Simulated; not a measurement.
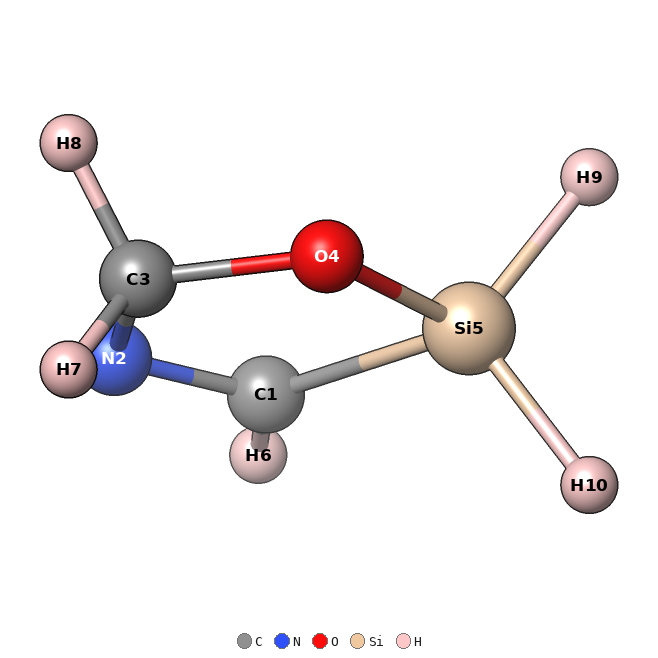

Depth is shown by fading: the farther an atom, the more it takes the colour of the background. Computed geometry: PBE0-D4/def2-TZVP optimisation. No frequency run is at hand to confirm it as a minimum.

What is the conformation of the ring C1–N2–C3–O4–Si5?

It is planar. The Cremer–Pople amplitude Q is 0.00 Å.

Give the torsion angles round the ring, beginning with the bond from its second to its third atom.

0°, 0°, 0°, 0°, 0°.

The PBE0-D4/def2-TZVP relaxation behind this (10 atoms in its input) took 15 s on 4 threads of Arm Neoverse V2. The host was shared, so the time is rough. The program was a development build.
